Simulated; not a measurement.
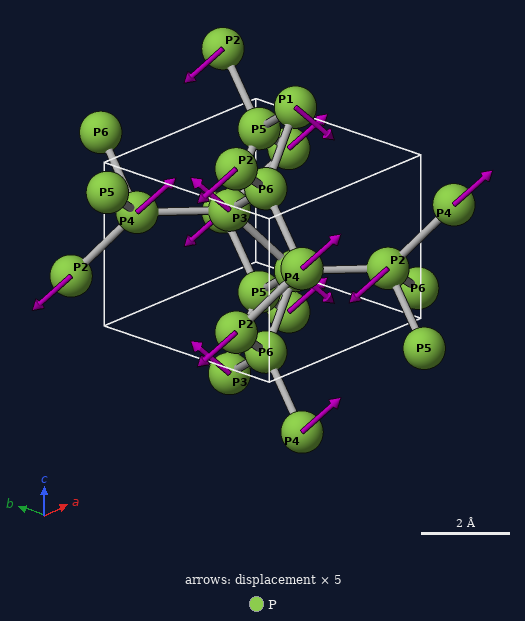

A relaxation of a crystal of P (a generated structure, set up in Cmme) (coarse preliminary run). The starting structure is drawn; purple arrows show the displacements (the part carried along by the change of the cell is left out), magnified 5 times.

A ball-and-stick model of the cell of the calculation, seen from a free direction.

Theory: DFT PBE, scalar-relativistic, plane waves, PAW. (plane-wave cutoff 420 eV; k-point mesh 4 × 4 × 4; occupations gaussian; smearing width 0.1 eV; no spin polarisation; cell and atoms relaxed; force threshold 0.04 eV/Å; at most 70 steps)

What did the optimiser do to the structure, and how much energy did it gain?

After 16 accepted moves (21 points after the start) the energy has fallen by 2.594 eV per cell of the calculation. Largest force component: 1.4 eV/Å at the start, 0.035 eV/Å at the end. Pressure: 25.86 GPa at the start and −0.19 GPa at the end. The line search rejected the trial steps at points 8, 9, 11 of the run. At 2 points the geometry stayed and the basis and grid were re-selected for the new cell (energy shift of 72.9 meV per cell of the calculation at most each time). The largest moves relative to the cell, 0.25 Å, are those of P1, P2, P3 and P4. P2 goes along [−1 1 −2]. The volume changes by +43.6 %, with a = b 4.703 → 5.285 Å (+12.4 %), c 4.243 → 5.070 Å (+19.5 %), γ 101.6° → 111.2°. Near-neighbour distances that change, for instance: P1–P3 2.212 → 3.154 Å, P1–P5 2.125 → 2.315 Å, P1–P2 2.129 → 2.182 Å. Bond angles that change, for instance: P1–P6–P4 138.2° → 123.9°, P5–P4–P6 88.7° → 80.3°, P1–P6–P3 91.3° → 99.7°. The space group stays Cmme (No. 67). The run took 46 s on 1 thread of Intel(R) Xeon(R) Platinum 8488C (Sapphire Rapids) (shared host), peak memory 0.43 GiB.

Limits of the set-up: the k-point mesh is coarse for a cell with partly filled bands.
